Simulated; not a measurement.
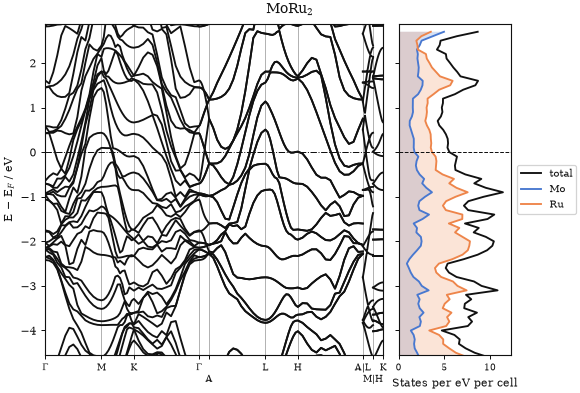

Band structure and density of states. Energies are counted from the Fermi level. The partial curves are projected on Löwdin-orthogonalised atomic shells.

System: MoRu2, space group P6_3/mmc, 6 atoms in the cell.

```cif
data_structure
_symmetry_space_group_name_H-M 'P6_3/mmc'
_symmetry_Int_Tables_number 194
_cell_length_a 2.7566
_cell_length_b 2.7566
_cell_length_c 13.1641
_cell_angle_alpha 90.000
_cell_angle_beta 90.000
_cell_angle_gamma 120.000
_cell_volume 86.63
loop_
_atom_site_label
_atom_site_type_symbol
_atom_site_symmetry_multiplicity
_atom_site_Wyckoff_symbol
_atom_site_fract_x
_atom_site_fract_y
_atom_site_fract_z
_atom_site_occupancy
Mo1 Mo 2 c 0.33333 0.66667 0.25000 1
Ru1 Ru 4 f 0.33333 0.66667 0.91794 1
```

Computed with an electronic-structure code: DFT PBE, scalar-relativistic, plane waves, PAW, no spin polarisation, 18×18×4 k mesh, 420 eV cutoff, Gaussian smearing of 0.1 eV.

> Does this material conduct, going by its bands?

A metal: bands cross the Fermi level along this path.

> What is the density of states at the Fermi level?

The density of states at the Fermi level is about 5.8 per eV and cell (mean within 0.25 eV), or 0.97 per atom.

The structure is an invented one, so it need not be a known or stable phase.

Cost: the PBE single point behind this (6 atoms in its input) took 77 s on one thread of AMD EPYC 7R13 (Zen 3), with a peak memory of 0.84 GiB. The command was `dft run input.yaml --threads 1 --pin off --max-ram 2560MiB --backend cpu --events-out ev --progress --plain --runs-dir out`. The host was shared, and the program was a development build.
